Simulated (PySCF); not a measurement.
# Excited-state calculation of C₄H₁₀O₂Si

C₄H₁₀O₂Si, SMILES C=C(C)[Si](C)(O)O, computed with TDDFT PBE0/def2-SVPD, vertical, gas phase, core orbitals frozen in the response (PySCF 2.14.0).

The geometry comes from this level: GFN2-xTB.

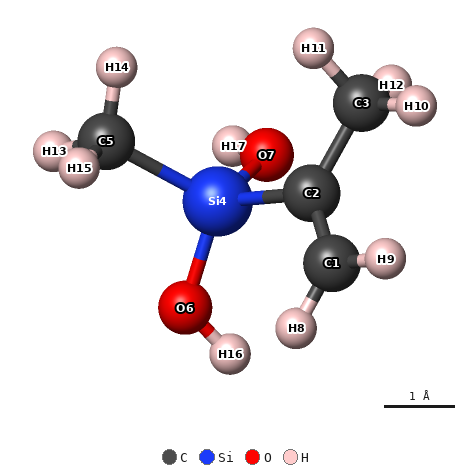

The structure as given in the input (ball-and-stick view, seen at a tilt; atoms are numbered from 1 in the order of the input). Bond lengths as drawn: C–C 1.33 to 1.50 Å, C–H 1.08 to 1.09 Å, C–Si 1.89 to 1.90 Å, H–O 0.95 Å and O–Si 1.64 Å.

**Input**
```
{"job": {"kind": "uv", "xc": "PBE0", "basis": "def2-SVPD", "nstates": 6, "ntriplets": 2}, "charge": 0, "multiplicity": 1}
C      1.378775    -1.620419     0.415178
C      0.929136    -0.490824    -0.114874
C      1.868574     0.504736    -0.722906
Si    -0.909403    -0.049468    -0.127508
C     -1.403777     1.231095     1.180860
O     -1.877854    -1.326322     0.204183
O     -1.137868     0.493073    -1.657919
H      0.717147    -2.341736     0.865606
H      2.429333    -1.871849     0.427540
H      2.895598     0.145205    -0.710608
H      1.816278     1.444554    -0.175584
H      1.569483     0.707255    -1.748797
H     -2.475156     1.405806     1.167756
H     -0.908564     2.181427     1.008186
H     -1.141424     0.897257     2.178271
H     -1.774578    -2.144253    -0.275002
H     -1.982698     0.846494    -1.924293
```

The first line tells a small driver script what to run in PySCF; the rest is the geometry in Å.

Hardware: 1 CPU thread, shared host.

Launch command:
```bash
OMP_NUM_THREADS=1 python <driver script> task.json out
```

**The program's output**
```
coarse grid: 14344 points
cycle   1  E = -597.4333951416  dE =  7.031e-01  |g| = 9.567e-01  |ddm| = 6.778e+00
cycle   2  E = -597.2527993333  dE =  1.806e-01  |g| = 1.365e+00  |ddm| = 2.660e+00
cycle   3  E = -597.6137738272  dE = -3.610e-01  |g| = 1.175e-01  |ddm| = 1.533e+00
cycle   4  E = -597.6167078068  dE = -2.934e-03  |g| = 3.584e-02  |ddm| = 2.051e-01
cycle   5  E = -597.6170433805  dE = -3.356e-04  |g| = 4.411e-03  |ddm| = 5.953e-02
cycle   6  E = -597.6170464239  dE = -3.043e-06  |g| = 2.416e-03  |ddm| = 1.036e-02
final grid: 132896 points
cycle   7  E = -597.7069321496  dE = -3.408e-05  |g| = 1.006e-02  |ddm| = 1.170e-01
cycle   8  E = -597.7069122618  dE =  1.989e-05  |g| = 1.403e-02  |ddm| = 3.090e-02
cycle   9  E = -597.7069553275  dE = -4.307e-05  |g| = 1.409e-03  |ddm| = 1.686e-02
cycle  10  E = -597.7069557831  dE = -4.556e-07  |g| = 2.150e-04  |ddm| = 2.115e-03
cycle  11  E = -597.7069557896  dE = -6.446e-09  |g| = 1.491e-04  |ddm| = 4.803e-04
cycle  12  E = -597.7069557945  dE = -4.958e-09  |g| = 2.003e-05  |ddm| = 2.168e-04
cycle  13  E = -597.7069557946  dE = -9.572e-11  |g| = 6.097e-06  |ddm| = 5.570e-05
```

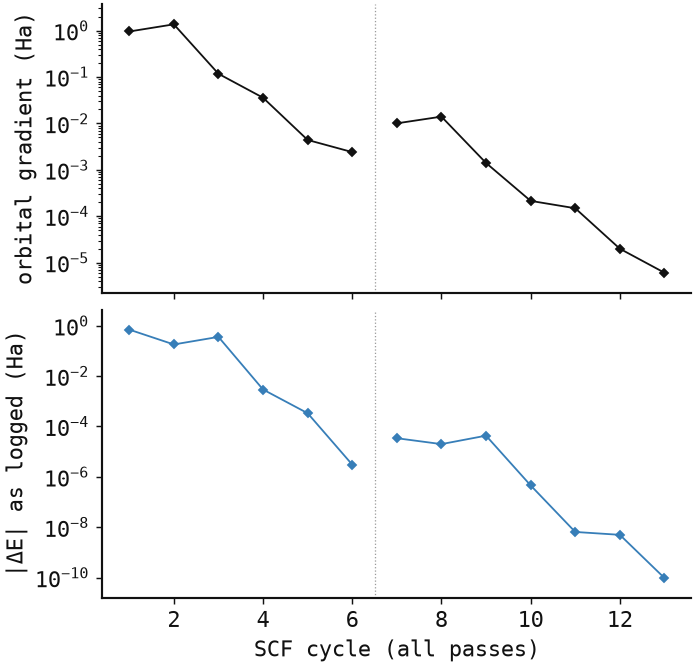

Convergence of the self-consistent field: orbital gradient and size of the energy change against the SCF cycle. The dotted line marks the change from a coarse to the final integration grid. The first 6 cycles use a coarse grid, the final grid takes over at cycle 7, and the field converges after 13 cycles in all.

```
converged SCF energy = -597.7069557946

Static polarisability (au): isotropic 80.355, principal 69.711 80.100 91.255

Singlet excitations
state   eV       nm        f      main configurations
  1   6.5010    190.7   0.01329   H-1->L 0.80, H-1->L+1 0.08, H->L 0.08
  2   6.6518    186.4   0.02575   H->L+1 0.58, H->L 0.34
  3   7.0728    175.3   0.33107   H->L 0.49, H->L+1 0.32
  4   7.2352    171.4   0.00867   H-1->L+1 0.78
  5   7.4565    166.3   0.01314   H->L+2 0.87
  6   7.5991    163.2   0.01643   H->L+3 0.89

Triplet excitations (Tamm-Dancoff, eV): 4.2598 5.9379
```

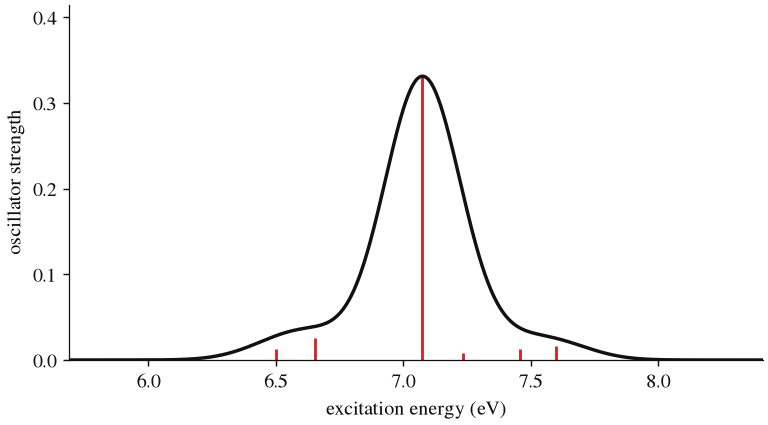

Computed excitations as sticks (degenerate states added up, dark ones marked on the axis), with a Gaussian envelope of 0.35 eV full width at half maximum, scaled to the tallest. Of the 6 states the lowest lies at 6.50 eV (f = 0.013); the strongest line is at 7.07 eV, or 175 nm (f = 0.331).

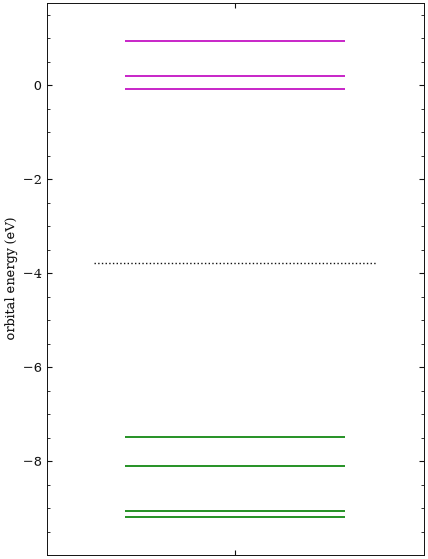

Orbital energies near the frontier; the dotted line parts filled from empty levels, and levels within 0.02 eV of each other stand side by side. Highest filled −7.48 eV, lowest empty −0.08 eV, 7.40 eV apart.

**Key numbers**

| quantity | value |
| --- | --- |
| outcome | converged |
| total energy | −597.706956 hartree |
| HOMO | −7.48 eV |
| LUMO | −0.08 eV |
| dipole moment | 0.51 D |
| mean polarisability | 80.36 a.u. |
| lowest singlet excitation | 6.50 eV |
| wall time | 49 s |
| peak memory | 0.88 GiB |

Hardware: one thread of Arm Neoverse V1. The machine was shared with other jobs.
